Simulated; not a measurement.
CH₃Cl₂In: single-point calculation

System: CH₃Cl₂In, SMILES Cl[CH](Cl)[InH2].
Method: RKS PBE0-D4/def2-TZVP.

Figures and captions count atoms from 1; the log counts them from 0 in places.

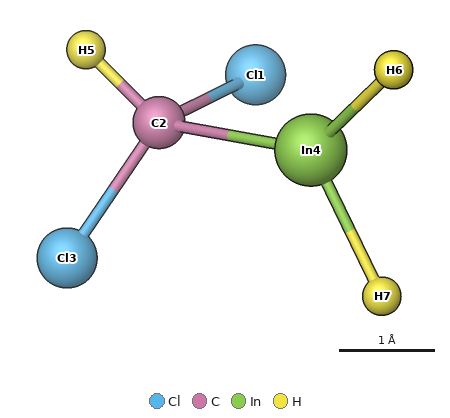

The structure (ball-and-stick view, seen at a tilt; atoms are numbered from 1 in the order of the input). Sticks mark near contacts. Bond lengths as drawn: C–Cl 1.77 to 1.81 Å, C–H 1.09 Å, C–In 2.19 Å and H–In 1.71 to 1.72 Å.

The input
```yaml
crystal:
  periodic: [false, false, false]
  atoms:
    - { symbol: Cl, position_ang: [-0.516077, -1.805797, 0.982093] }
    - { symbol: C, position_ang: [0.620838, -0.471357, 0.550628] }
    - { symbol: Cl, position_ang: [2.059763, -1.098046, -0.259928] }
    - { symbol: In, position_ang: [-0.738675, 0.72339, -0.679195] }
    - { symbol: H, position_ang: [1.035888, -0.199042, 1.516699] }
    - { symbol: H, position_ang: [-1.863099, 2.013767, -0.561546] }
    - { symbol: H, position_ang: [-0.83759, 0.235189, -2.315904] }
basis:
  gaussian: { orbitals: def2-TZVP }
hamiltonian:
  xc: pbe0
  dispersion: d4
output:
  forces: true
```

Machine: 1 thread of Arm Neoverse V2, 112 GiB of memory available, shared host.

Launched with:
```bash
dft run input.yaml --threads 1 --pin off --max-ram 2560MiB --backend cpu --events-out ev --progress --plain --runs-dir out
```

What the program printed
```
Engine: dft, aarch64-unknown-linux-gnu
Functional definition: PBE0
  parameter a = 0.25
  parameter kappa = 0.804
  parameter beta = 0.06672455060314922
  exchange = (1 - a)*pbe_x(kappa = kappa, mu = beta*pi^2/3) + a*exact_x
  correlation = pbe_c(beta = beta)
1329 factors; their error is unknown
mean field evaluation 1: about -31292.8255 eV, gradient 3.2e1 eV
mean field evaluation 2: about -31290.2370 eV, gradient 4.5e1 eV
mean field evaluation 4: about -31295.2882 eV, gradient 1.7e0 eV
mean field evaluation 8: about -31295.4088 eV, gradient 4.1e-2 eV
mean field -31295.40875905 eV, -1150.0850591051 hartree, gradient 3.5e-5 eV, S^2 0.000000; 0 other end points of the search recorded, 0 dependent functions left out
the calculation of the forces begins
reference -31295.40880134 eV, -1150.0850606594 hartree; 32, 32 occupied and 141, 141 virtual orbitals, 1329 factors
Total energy: -31295.57253028 eV, -1150.0910775867 hartree
Atom 0 at    -0.516077    -1.805797     0.982093 Å, force    -0.148343    -0.114944    -0.145363 eV/Å
Atom 1 at     0.620838    -0.471357     0.550628 Å, force     0.230733    -0.195199     0.528928 eV/Å
Atom 2 at     2.059763    -1.098046    -0.259928 Å, force    -0.027104    -0.053052    -0.424133 eV/Å
Atom 3 at    -0.738675     0.723390    -0.679195 Å, force     0.027345     0.059124    -0.342552 eV/Å
Atom 4 at     1.035888    -0.199042     1.516699 Å, force    -0.398355     0.583330    -0.008812 eV/Å
Atom 5 at    -1.863099     2.013767    -0.561546 Å, force     0.090521     0.097658     0.635919 eV/Å
Atom 6 at    -0.837590     0.235189    -2.315904 Å, force     0.225203    -0.376917    -0.243986 eV/Å
Dipole moment:    -0.023646     0.340831     0.213677 e Å
```

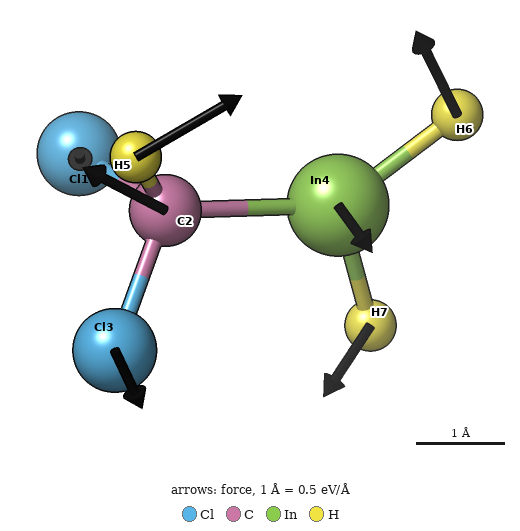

Forces on the atoms as black arrows (ball-and-stick view, seen at a tilt; atoms are numbered from 1 in the order of the input). The largest act on H5 (0.71 eV/Å); H6 (0.65 eV/Å); C2 (0.61 eV/Å); H7 (0.50 eV/Å), among others. The geometry is not a stationary point of this energy.

Key numbers

- outcome: converged
- total energy: −31295.5725 eV
- mean-field energy: −31295.4088 eV
- largest force (length of the vector): 0.706 eV/Å
- wall time: 10 s
- peak memory: 0.44 GiB
